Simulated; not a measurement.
**Molecular dynamics of SiNH6ClF2 (part 1 of 5)**

The run: molecular dynamics of SiNH6ClF2. Method and program: RKS BLYP-D4/cc-pVDZ.

It belongs to a series of runs on one base structure; here: dynamics from the highest image of the converged band.

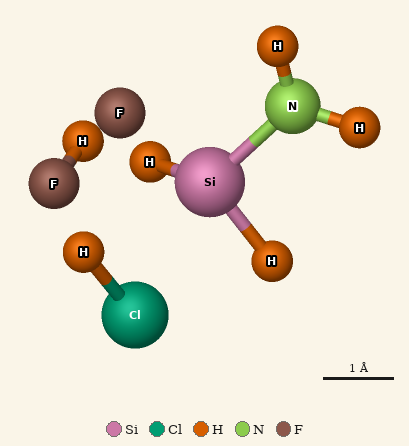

**Figure 1.** The starting structure (ball-and-stick view, seen at a tilt).

### The input
```yaml
crystal:
  periodic: [false, false, false]
  atoms:
    - { symbol: Si, position_ang: [-0.710979, -0.609877, -0.389691] }
    - { symbol: Cl, position_ang: [1.520896, -1.560799, 0.46026] }
    - { symbol: H, position_ang: [-0.437732, -1.657721, -1.438914] }
    - { symbol: H, position_ang: [-1.803658, -1.142158, 0.48] }
    - { symbol: "N", position_ang: [-0.908307, 0.761712, -1.425263] }
    - { symbol: H, position_ang: [0.724748, 0.798611, 1.543791] }
    - { symbol: F, position_ang: [-0.364565, 0.625513, 1.047204] }
    - { symbol: H, position_ang: [1.861708, -0.349756, 1.33464] }
    - { symbol: F, position_ang: [1.778689, 0.718293, 1.895527] }
    - { symbol: H, position_ang: [-0.688904, 0.692367, -2.420491] }
    - { symbol: H, position_ang: [-0.971794, 1.723916, -1.086963] }
basis:
  gaussian: { orbitals: cc-pVDZ }
hamiltonian:
  xc: blyp
  dispersion: d4
md:
  timestep: 0.5
  n_steps: 200
  ensemble: nve
  temperature: 300.0
  initial_velocities: maxwell_boltzmann
  seed: 7444
```

Launched with:
```bash
dft run input.yaml --threads 2 --pin off --max-ram 3072MiB --backend cpu --events-out ev --progress --plain --runs-dir out
```

### Log
```
Engine: dft, x86_64-unknown-linux-gnu
Functional definition: BLYP
  parameter beta = 0.0042
  parameter a = 0.04918
  parameter b = 0.132
  parameter c = 0.2533
  parameter d = 0.349
  exchange = b88_x(beta = beta)
  correlation = lyp_c(a = a, b = b, c = c, d = d)
1320 factors; their error is unknown
mean field evaluation 1: about -27412.1191 eV, gradient 7.2e1 eV
mean field evaluation 2: about -27365.7846 eV, gradient 1.4e2 eV
mean field evaluation 4: about -27421.6762 eV, gradient 1.2e1 eV
mean field evaluation 8: about -27421.9209 eV, gradient 1.4e-1 eV
mean field evaluation 16: about -27421.8688 eV, gradient 3.6e-4 eV
mean field -27421.86877394 eV, -1007.7350902320 hartree, gradient 3.4e-5 eV, S^2 0.000000; 0 other end points of the search recorded, 0 dependent functions left out
the calculation of the forces begins
reference -27421.86911340 eV, -1007.7351027069 hartree; 31, 31 occupied and 77, 77 virtual orbitals, 1320 factors
md step     0: t =     0.00 fs  T =   300.0 K  F+E_penalty+E_count = -27422.33156282 eV  E_kin = 0.349002 eV  conserved = -27421.98256082 eV  (29 SCF iters)
these checks for a lower state are left out or cut short: starts, cluster_reference, orbital_swaps, neighbouring_geometries, increment
1320 factors; their error is unknown
mean field -27421.85951642 eV, -1007.7347500243 hartree, gradient 2.0e-5 eV, S^2 0.000000; 0 other end points of the search recorded, 0 dependent functions left out
the calculation of the forces begins
reference -27421.85985514 eV, -1007.7347624722 hartree; 31, 31 occupied and 77, 77 virtual orbitals, 1320 factors
md step     1: t =     0.50 fs  T =   292.1 K  F+E_penalty+E_count = -27422.32223026 eV  E_kin = 0.339754 eV  conserved = -27421.98247637 eV  (31 SCF iters, 3 dispersion substeps)
[... from here on the SCF iterations and repeated set-up lines of each step are left out, up to the last step ...]
md step     2: t =     1.00 fs  T =   270.6 K  F+E_penalty+E_count = -27422.29669930 eV  E_kin = 0.314752 eV  conserved = -27421.98194708 eV  (31 SCF iters, 3 dispersion substeps)
md step     3: t =     1.50 fs  T =   242.8 K  F+E_penalty+E_count = -27422.26362397 eV  E_kin = 0.282447 eV  conserved = -27421.98117706 eV  (31 SCF iters, 3 dispersion substeps)
md step     4: t =     2.00 fs  T =   218.7 K  F+E_penalty+E_count = -27422.23500953 eV  E_kin = 0.254393 eV  conserved = -27421.98061663 eV  (31 SCF iters, 3 dispersion substeps)
md step     5: t =     2.50 fs  T =   205.3 K  F+E_penalty+E_count = -27422.21943807 eV  E_kin = 0.238800 eV  conserved = -27421.98063795 eV  (31 SCF iters, 3 dispersion substeps)
md step     6: t =     3.00 fs  T =   202.4 K  F+E_penalty+E_count = -27422.21665191 eV  E_kin = 0.235464 eV  conserved = -27421.98118780 eV  (31 SCF iters, 3 dispersion substeps)
md step     7: t =     3.50 fs  T =   203.3 K  F+E_penalty+E_count = -27422.21830963 eV  E_kin = 0.236465 eV  conserved = -27421.98184475 eV  (31 SCF iters, 3 dispersion substeps)
md step     8: t =     4.00 fs  T =   199.4 K  F+E_penalty+E_count = -27422.21415440 eV  E_kin = 0.231954 eV  conserved = -27421.98220008 eV  (31 SCF iters, 3 dispersion substeps)
md step     9: t =     4.50 fs  T =   185.8 K  F+E_penalty+E_count = -27422.19821770 eV  E_kin = 0.216092 eV  conserved = -27421.98212620 eV  (31 SCF iters, 3 dispersion substeps)
md step    10: t =     5.00 fs  T =   162.7 K  F+E_penalty+E_count = -27422.17104183 eV  E_kin = 0.189297 eV  conserved = -27421.98174439 eV  (30 SCF iters, 3 dispersion substeps)
md step    11: t =     5.50 fs  T =   134.8 K  F+E_penalty+E_count = -27422.13810731 eV  E_kin = 0.156850 eV  conserved = -27421.98125695 eV  (30 SCF iters, 3 dispersion substeps)
md step    12: t =     6.00 fs  T =   108.3 K  F+E_penalty+E_count = -27422.10679705 eV  E_kin = 0.125966 eV  conserved = -27421.98083147 eV  (31 SCF iters, 3 dispersion substeps)
md step    13: t =     6.50 fs  T =    88.7 K  F+E_penalty+E_count = -27422.08372815 eV  E_kin = 0.103162 eV  conserved = -27421.98056622 eV  (31 SCF iters, 3 dispersion substeps)
md step    14: t =     7.00 fs  T =    79.6 K  F+E_penalty+E_count = -27422.07308705 eV  E_kin = 0.092581 eV  conserved = -27421.98050568 eV  (32 SCF iters, 3 dispersion substeps)
md step    15: t =     7.50 fs  T =    81.8 K  F+E_penalty+E_count = -27422.07585092 eV  E_kin = 0.095195 eV  conserved = -27421.98065597 eV  (31 SCF iters, 3 dispersion substeps)
md step    16: t =     8.00 fs  T =    93.4 K  F+E_penalty+E_count = -27422.08965701 eV  E_kin = 0.108663 eV  conserved = -27421.98099375 eV  (31 SCF iters, 3 dispersion substeps)
md step    17: t =     8.50 fs  T =   109.8 K  F+E_penalty+E_count = -27422.10922154 eV  E_kin = 0.127766 eV  conserved = -27421.98145521 eV  (31 SCF iters, 3 dispersion substeps)
md step    18: t =     9.00 fs  T =   125.1 K  F+E_penalty+E_count = -27422.12744756 eV  E_kin = 0.145529 eV  conserved = -27421.98191848 eV  (29 SCF iters, 3 dispersion substeps)
md step    19: t =     9.50 fs  T =   133.4 K  F+E_penalty+E_count = -27422.13743767 eV  E_kin = 0.155236 eV  conserved = -27421.98220181 eV  (31 SCF iters, 3 dispersion substeps)
md step    20: t =    10.00 fs  T =   131.7 K  F+E_penalty+E_count = -27422.13533036 eV  E_kin = 0.153211 eV  conserved = -27421.98211959 eV  (31 SCF iters, 3 dispersion substeps)
md step    21: t =    10.50 fs  T =   121.5 K  F+E_penalty+E_count = -27422.12300705 eV  E_kin = 0.141391 eV  conserved = -27421.98161641 eV  (31 SCF iters, 3 dispersion substeps)
md step    22: t =    11.00 fs  T =   109.8 K  F+E_penalty+E_count = -27422.10865625 eV  E_kin = 0.127754 eV  conserved = -27421.98090270 eV  (31 SCF iters, 3 dispersion substeps)
md step    23: t =    11.50 fs  T =   105.7 K  F+E_penalty+E_count = -27422.10336658 eV  E_kin = 0.122959 eV  conserved = -27421.98040734 eV  (31 SCF iters, 3 dispersion substeps)
md step    24: t =    12.00 fs  T =   115.4 K  F+E_penalty+E_count = -27422.11469622 eV  E_kin = 0.134229 eV  conserved = -27421.98046674 eV  (31 SCF iters, 3 dispersion substeps)
md step    25: t =    12.50 fs  T =   138.2 K  F+E_penalty+E_count = -27422.14175468 eV  E_kin = 0.160729 eV  conserved = -27421.98102577 eV  (31 SCF iters, 3 dispersion substeps)
md step    26: t =    13.00 fs  T =   167.0 K  F+E_penalty+E_count = -27422.17598352 eV  E_kin = 0.194280 eV  conserved = -27421.98170366 eV  (31 SCF iters, 3 dispersion substeps)
md step    27: t =    13.50 fs  T =   193.1 K  F+E_penalty+E_count = -27422.20673498 eV  E_kin = 0.224600 eV  conserved = -27421.98213464 eV  (31 SCF iters, 3 dispersion substeps)
md step    28: t =    14.00 fs  T =   210.3 K  F+E_penalty+E_count = -27422.22684579 eV  E_kin = 0.244650 eV  conserved = -27421.98219565 eV  (31 SCF iters, 3 dispersion substeps)
md step    29: t =    14.50 fs  T =   217.3 K  F+E_penalty+E_count = -27422.23477549 eV  E_kin = 0.252801 eV  conserved = -27421.98197410 eV  (31 SCF iters, 3 dispersion substeps)
md step    30: t =    15.00 fs  T =   216.5 K  F+E_penalty+E_count = -27422.23351846 eV  E_kin = 0.251890 eV  conserved = -27421.98162802 eV  (31 SCF iters, 3 dispersion substeps)
md step    31: t =    15.50 fs  T =   212.3 K  F+E_penalty+E_count = -27422.22825389 eV  E_kin = 0.246965 eV  conserved = -27421.98128896 eV  (31 SCF iters, 3 dispersion substeps)
md step    32: t =    16.00 fs  T =   209.1 K  F+E_penalty+E_count = -27422.22423968 eV  E_kin = 0.243201 eV  conserved = -27421.98103891 eV  (31 SCF iters, 3 dispersion substeps)
md step    33: t =    16.50 fs  T =   210.2 K  F+E_penalty+E_count = -27422.22541859 eV  E_kin = 0.244496 eV  conserved = -27421.98092270 eV  (31 SCF iters, 3 dispersion substeps)
md step    34: t =    17.00 fs  T =   217.2 K  F+E_penalty+E_count = -27422.23362409 eV  E_kin = 0.252661 eV  conserved = -27421.98096342 eV  (31 SCF iters, 3 dispersion substeps)
md step    35: t =    17.50 fs  T =   229.5 K  F+E_penalty+E_count = -27422.24818982 eV  E_kin = 0.267026 eV  conserved = -27421.98116417 eV  (31 SCF iters, 3 dispersion substeps)
md step    36: t =    18.00 fs  T =   244.5 K  F+E_penalty+E_count = -27422.26593775 eV  E_kin = 0.284442 eV  conserved = -27421.98149585 eV  (31 SCF iters, 3 dispersion substeps)
md step    37: t =    18.50 fs  T =   257.7 K  F+E_penalty+E_count = -27422.28172552 eV  E_kin = 0.299849 eV  conserved = -27421.98187665 eV  (30 SCF iters, 3 dispersion substeps)
md step    38: t =    19.00 fs  T =   264.5 K  F+E_penalty+E_count = -27422.28982789 eV  E_kin = 0.307666 eV  conserved = -27421.98216212 eV  (31 SCF iters, 3 dispersion substeps)
md step    39: t =    19.50 fs  T =   261.4 K  F+E_penalty+E_count = -27422.28622218 eV  E_kin = 0.304043 eV  conserved = -27421.98217911 eV  (31 SCF iters, 3 dispersion substeps)
md step    40: t =    20.00 fs  T =   248.7 K  F+E_penalty+E_count = -27422.27116096 eV  E_kin = 0.289330 eV  conserved = -27421.98183125 eV  (31 SCF iters, 3 dispersion substeps)
md step    41: t =    20.50 fs  T =   231.4 K  F+E_penalty+E_count = -27422.25041862 eV  E_kin = 0.269186 eV  conserved = -27421.98123284 eV  (31 SCF iters, 3 dispersion substeps)
md step    42: t =    21.00 fs  T =   217.1 K  F+E_penalty+E_count = -27422.23334076 eV  E_kin = 0.252617 eV  conserved = -27421.98072423 eV  (31 SCF iters, 3 dispersion substeps)
md step    43: t =    21.50 fs  T =   212.4 K  F+E_penalty+E_count = -27422.22768842 eV  E_kin = 0.247038 eV  conserved = -27421.98065026 eV  (31 SCF iters, 3 dispersion substeps)
md step    44: t =    22.00 fs  T =   217.9 K  F+E_penalty+E_count = -27422.23458473 eV  E_kin = 0.253526 eV  conserved = -27421.98105839 eV  (30 SCF iters, 3 dispersion substeps)
md step    45: t =    22.50 fs  T =   228.8 K  F+E_penalty+E_count = -27422.24782190 eV  E_kin = 0.266166 eV  conserved = -27421.98165587 eV  (31 SCF iters, 3 dispersion substeps)
md step    46: t =    23.00 fs  T =   237.3 K  F+E_penalty+E_count = -27422.25812787 eV  E_kin = 0.276051 eV  conserved = -27421.98207724 eV  (30 SCF iters, 3 dispersion substeps)
md step    47: t =    23.50 fs  T =   237.7 K  F+E_penalty+E_count = -27422.25865465 eV  E_kin = 0.276509 eV  conserved = -27421.98214567 eV  (30 SCF iters, 3 dispersion substeps)
md step    48: t =    24.00 fs  T =   228.6 K  F+E_penalty+E_count = -27422.24785407 eV  E_kin = 0.265947 eV  conserved = -27421.98190709 eV  (29 SCF iters, 3 dispersion substeps)
md step    49: t =    24.50 fs  T =   212.8 K  F+E_penalty+E_count = -27422.22902597 eV  E_kin = 0.247513 eV  conserved = -27421.98151252 eV  (29 SCF iters, 3 dispersion substeps)
md step    50: t =    25.00 fs  T =   195.1 K  F+E_penalty+E_count = -27422.20811818 eV  E_kin = 0.227010 eV  conserved = -27421.98110845 eV  (30 SCF iters, 3 dispersion substeps)
md step    51: t =    25.50 fs  T =   181.1 K  F+E_penalty+E_count = -27422.19142500 eV  E_kin = 0.210629 eV  conserved = -27421.98079622 eV  (30 SCF iters, 3 dispersion substeps)
md step    52: t =    26.00 fs  T =   174.7 K  F+E_penalty+E_count = -27422.18390060 eV  E_kin = 0.203263 eV  conserved = -27421.98063724 eV  (31 SCF iters, 3 dispersion substeps)
md step    53: t =    26.50 fs  T =   178.3 K  F+E_penalty+E_count = -27422.18810449 eV  E_kin = 0.207439 eV  conserved = -27421.98066529 eV  (31 SCF iters, 3 dispersion substeps)
md step    54: t =    27.00 fs  T =   191.5 K  F+E_penalty+E_count = -27422.20362991 eV  E_kin = 0.222742 eV  conserved = -27421.98088814 eV  (31 SCF iters, 3 dispersion substeps)
md step    55: t =    27.50 fs  T =   211.2 K  F+E_penalty+E_count = -27422.22700937 eV  E_kin = 0.245735 eV  conserved = -27421.98127447 eV  (31 SCF iters, 3 dispersion substeps)
md step    56: t =    28.00 fs  T =   232.6 K  F+E_penalty+E_count = -27422.25229789 eV  E_kin = 0.270567 eV  conserved = -27421.98173124 eV  (31 SCF iters, 3 dispersion substeps)
md step    57: t =    28.50 fs  T =   249.7 K  F+E_penalty+E_count = -27422.27261468 eV  E_kin = 0.290516 eV  conserved = -27421.98209827 eV  (30 SCF iters, 3 dispersion substeps)
md step    58: t =    29.00 fs  T =   258.3 K  F+E_penalty+E_count = -27422.28266841 eV  E_kin = 0.300484 eV  conserved = -27421.98218452 eV  (31 SCF iters, 3 dispersion substeps)
md step    59: t =    29.50 fs  T =   257.7 K  F+E_penalty+E_count = -27422.28161595 eV  E_kin = 0.299743 eV  conserved = -27421.98187252 eV  (31 SCF iters, 3 dispersion substeps)
md step    60: t =    30.00 fs  T =   252.2 K  F+E_penalty+E_count = -27422.27464913 eV  E_kin = 0.293396 eV  conserved = -27421.98125335 eV  (31 SCF iters, 3 dispersion substeps)
md step    61: t =    30.50 fs  T =   249.9 K  F+E_penalty+E_count = -27422.27139640 eV  E_kin = 0.290735 eV  conserved = -27421.98066158 eV  (31 SCF iters, 3 dispersion substeps)
md step    62: t =    31.00 fs  T =   258.2 K  F+E_penalty+E_count = -27422.28084347 eV  E_kin = 0.300362 eV  conserved = -27421.98048153 eV  (31 SCF iters, 3 dispersion substeps)
md step    63: t =    31.50 fs  T =   279.2 K  F+E_penalty+E_count = -27422.30569446 eV  E_kin = 0.324856 eV  conserved = -27421.98083822 eV  (30 SCF iters, 3 dispersion substeps)
md step    64: t =    32.00 fs  T =   308.6 K  F+E_penalty+E_count = -27422.34055464 eV  E_kin = 0.359059 eV  conserved = -27421.98149520 eV  (31 SCF iters, 3 dispersion substeps)
md step    65: t =    32.50 fs  T =   338.1 K  F+E_penalty+E_count = -27422.37535568 eV  E_kin = 0.393281 eV  conserved = -27421.98207501 eV  (31 SCF iters, 3 dispersion substeps)
md step    66: t =    33.00 fs  T =   359.8 K  F+E_penalty+E_count = -27422.40095559 eV  E_kin = 0.418618 eV  conserved = -27421.98233801 eV  (31 SCF iters, 3 dispersion substeps)
md step    67: t =    33.50 fs  T =   370.2 K  F+E_penalty+E_count = -27422.41288351 eV  E_kin = 0.430617 eV  conserved = -27421.98226682 eV  (31 SCF iters, 3 dispersion substeps)
md step    68: t =    34.00 fs  T =   369.5 K  F+E_penalty+E_count = -27422.41183939 eV  E_kin = 0.429864 eV  conserved = -27421.98197489 eV  (31 SCF iters, 3 dispersion substeps)
md step    69: t =    34.50 fs  T =   361.5 K  F+E_penalty+E_count = -27422.40210069 eV  E_kin = 0.420502 eV  conserved = -27421.98159911 eV  (31 SCF iters, 3 dispersion substeps)
md step    70: t =    35.00 fs  T =   350.9 K  F+E_penalty+E_count = -27422.38943314 eV  E_kin = 0.408188 eV  conserved = -27421.98124530 eV  (31 SCF iters, 3 dispersion substeps)
md step    71: t =    35.50 fs  T =   342.4 K  F+E_penalty+E_count = -27422.37936908 eV  E_kin = 0.398384 eV  conserved = -27421.98098546 eV  (31 SCF iters, 3 dispersion substeps)
md step    72: t =    36.00 fs  T =   339.7 K  F+E_penalty+E_count = -27422.37599626 eV  E_kin = 0.395129 eV  conserved = -27421.98086727 eV  (32 SCF iters, 3 dispersion substeps)
md step    73: t =    36.50 fs  T =   344.0 K  F+E_penalty+E_count = -27422.38116071 eV  E_kin = 0.400244 eV  conserved = -27421.98091698 eV  (32 SCF iters, 3 dispersion substeps)
md step    74: t =    37.00 fs  T =   354.9 K  F+E_penalty+E_count = -27422.39405267 eV  E_kin = 0.412920 eV  conserved = -27421.98113226 eV  (31 SCF iters, 3 dispersion substeps)
md step    75: t =    37.50 fs  T =   369.5 K  F+E_penalty+E_count = -27422.41130095 eV  E_kin = 0.429837 eV  conserved = -27421.98146445 eV  (31 SCF iters, 3 dispersion substeps)
md step    76: t =    38.00 fs  T =   383.4 K  F+E_penalty+E_count = -27422.42782356 eV  E_kin = 0.446020 eV  conserved = -27421.98180397 eV  (31 SCF iters, 3 dispersion substeps)
md step    77: t =    38.50 fs  T =   392.5 K  F+E_penalty+E_count = -27422.43860742 eV  E_kin = 0.456615 eV  conserved = -27421.98199252 eV  (30 SCF iters, 3 dispersion substeps)
md step    78: t =    39.00 fs  T =   394.8 K  F+E_penalty+E_count = -27422.44114292 eV  E_kin = 0.459250 eV  conserved = -27421.98189251 eV  (31 SCF iters, 3 dispersion substeps)
md step    79: t =    39.50 fs  T =   391.9 K  F+E_penalty+E_count = -27422.43738706 eV  E_kin = 0.455876 eV  conserved = -27421.98151144 eV  (30 SCF iters, 3 dispersion substeps)
md step    80: t =    40.00 fs  T =   388.9 K  F+E_penalty+E_count = -27422.43345865 eV  E_kin = 0.452382 eV  conserved = -27421.98107644 eV  (31 SCF iters, 3 dispersion substeps)
md step    81: t =    40.50 fs  T =   391.3 K  F+E_penalty+E_count = -27422.43612694 eV  E_kin = 0.455209 eV  conserved = -27421.98091843 eV  (31 SCF iters, 3 dispersion substeps)
md step    82: t =    41.00 fs  T =   401.2 K  F+E_penalty+E_count = -27422.44794354 eV  E_kin = 0.466756 eV  conserved = -27421.98118742 eV  (31 SCF iters, 3 dispersion substeps)
md step    83: t =    41.50 fs  T =   415.5 K  F+E_penalty+E_count = -27422.46508789 eV  E_kin = 0.483397 eV  conserved = -27421.98169055 eV  (31 SCF iters, 3 dispersion substeps)
md step    84: t =    42.00 fs  T =   428.2 K  F+E_penalty+E_count = -27422.48016348 eV  E_kin = 0.498104 eV  conserved = -27421.98205975 eV  (31 SCF iters, 3 dispersion substeps)
md step    85: t =    42.50 fs  T =   434.5 K  F+E_penalty+E_count = -27422.48757533 eV  E_kin = 0.505511 eV  conserved = -27421.98206416 eV  (31 SCF iters, 3 dispersion substeps)
md step    86: t =    43.00 fs  T =   434.3 K  F+E_penalty+E_count = -27422.48703070 eV  E_kin = 0.505281 eV  conserved = -27421.98174971 eV  (31 SCF iters, 3 dispersion substeps)
md step    87: t =    43.50 fs  T =   431.2 K  F+E_penalty+E_count = -27422.48301416 eV  E_kin = 0.501671 eV  conserved = -27421.98134364 eV  (31 SCF iters, 3 dispersion substeps)
md step    88: t =    44.00 fs  T =   430.2 K  F+E_penalty+E_count = -27422.48152101 eV  E_kin = 0.500459 eV  conserved = -27421.98106232 eV  (30 SCF iters, 3 dispersion substeps)
md step    89: t =    44.50 fs  T =   434.8 K  F+E_penalty+E_count = -27422.48681470 eV  E_kin = 0.505828 eV  conserved = -27421.98098623 eV  (31 SCF iters, 3 dispersion substeps)
md step    90: t =    45.00 fs  T =   446.2 K  F+E_penalty+E_count = -27422.50010810 eV  E_kin = 0.519044 eV  conserved = -27421.98106400 eV  (31 SCF iters, 3 dispersion substeps)
md step    91: t =    45.50 fs  T =   463.3 K  F+E_penalty+E_count = -27422.52019640 eV  E_kin = 0.538993 eV  conserved = -27421.98120378 eV  (31 SCF iters, 3 dispersion substeps)
md step    92: t =    46.00 fs  T =   484.3 K  F+E_penalty+E_count = -27422.54476952 eV  E_kin = 0.563414 eV  conserved = -27421.98135588 eV  (31 SCF iters, 3 dispersion substeps)
md step    93: t =    46.50 fs  T =   506.9 K  F+E_penalty+E_count = -27422.57120870 eV  E_kin = 0.589685 eV  conserved = -27421.98152382 eV  (31 SCF iters, 3 dispersion substeps)
md step    94: t =    47.00 fs  T =   528.6 K  F+E_penalty+E_count = -27422.59665448 eV  E_kin = 0.614935 eV  conserved = -27421.98171909 eV  (31 SCF iters, 3 dispersion substeps)
md step    95: t =    47.50 fs  T =   546.8 K  F+E_penalty+E_count = -27422.61797197 eV  E_kin = 0.636065 eV  conserved = -27421.98190718 eV  (31 SCF iters, 3 dispersion substeps)
md step    96: t =    48.00 fs  T =   559.1 K  F+E_penalty+E_count = -27422.63238070 eV  E_kin = 0.650392 eV  conserved = -27421.98198880 eV  (30 SCF iters, 3 dispersion substeps)
md step    97: t =    48.50 fs  T =   564.8 K  F+E_penalty+E_count = -27422.63895968 eV  E_kin = 0.657110 eV  conserved = -27421.98185012 eV  (30 SCF iters, 3 dispersion substeps)
md step    98: t =    49.00 fs  T =   566.3 K  F+E_penalty+E_count = -27422.64023163 eV  E_kin = 0.658757 eV  conserved = -27421.98147454 eV  (31 SCF iters, 3 dispersion substeps)
md step    99: t =    49.50 fs  T =   568.3 K  F+E_penalty+E_count = -27422.64220963 eV  E_kin = 0.661180 eV  conserved = -27421.98102922 eV  (31 SCF iters, 3 dispersion substeps)
md step   100: t =    50.00 fs  T =   576.8 K  F+E_penalty+E_count = -27422.65175878 eV  E_kin = 0.670960 eV  conserved = -27421.98079902 eV  (31 SCF iters, 3 dispersion substeps)
md step   101: t =    50.50 fs  T =   594.3 K  F+E_penalty+E_count = -27422.67236126 eV  E_kin = 0.691397 eV  conserved = -27421.98096428 eV  (31 SCF iters, 3 dispersion substeps)
md step   102: t =    51.00 fs  T =   619.0 K  F+E_penalty+E_count = -27422.70149933 eV  E_kin = 0.720063 eV  conserved = -27421.98143600 eV  (31 SCF iters, 3 dispersion substeps)
md step   103: t =    51.50 fs  T =   644.7 K  F+E_penalty+E_count = -27422.73194519 eV  E_kin = 0.749998 eV  conserved = -27421.98194694 eV  (31 SCF iters, 3 dispersion substeps)
```

Cost: the BLYP-D4/cc-pVDZ dynamics run behind this (11 atoms in its input) needed 4.6 min on 2 threads of Intel Xeon Platinum 8488C (Sapphire Rapids), with a peak memory of 0.17 GiB. The host was shared, and the program was a development build.
